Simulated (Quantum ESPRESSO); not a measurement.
# Band gap under strain: 1T-SiSe₂ monolayer

Runs of 1T-SiSe₂ monolayer, by vdW-DF-cx in Quantum ESPRESSO; each point is a run of its own.

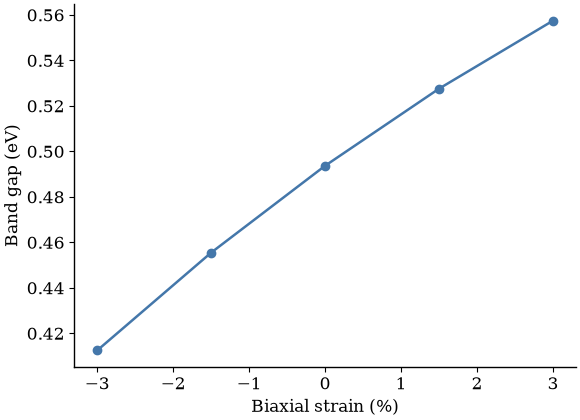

The gap is 0.49 eV in the starting cell, from which the strain counts, 0.41 eV at −3 % and 0.56 eV at +3 %. Among these cells the one at −1.5 % has the lowest energy, so the starting cell isn't quite the equilibrium of this functional. The gaps are taken between the mesh's k-points, so a finer mesh can make them a little smaller.

| Biaxial strain (%) | Band gap (eV) |
| --- | --- |
| −3 | 0.412 |
| −1.5 | 0.456 |
| 0 | 0.494 |
| 1.5 | 0.528 |
| 3 | 0.558 |

Unless a measurement is named, the values are calculated.

Run time: 5.3 min on 2 MPI ranks of Arm Neoverse V2, shared host (Quantum ESPRESSO, whole script of 5 runs, vdW-DF-cx, SiSe2, k-mesh 12×12×1, cutoff 40 Ry).

[This study's Quantum ESPRESSO runs used version 7.5.]
